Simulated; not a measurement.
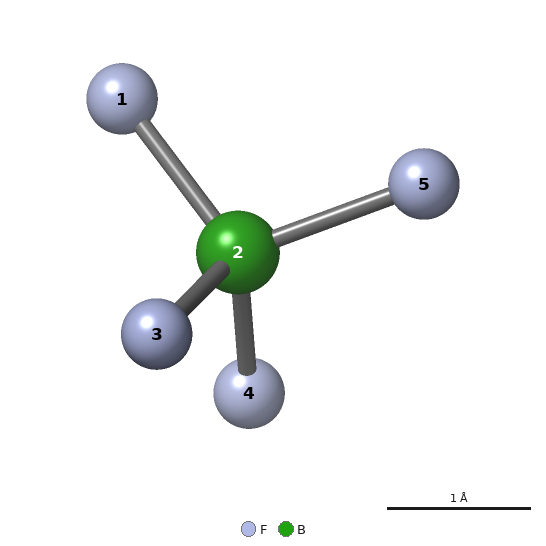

Atoms carry their numbers in the input. Charge −1, singlet. The computed structure is the end point of a PBE-D4/def2-SVPD optimisation. No frequency run is at hand to confirm it as a minimum.

What are the angles F1–B2–F3?

```tsv
angle	degrees
F1–B2–F3	109.5
```

Time and hardware: the calculation behind this (5 atoms in its input) took 23 s of wall time on 2 threads of Arm Neoverse V2. The host was shared, and the program was a development build.
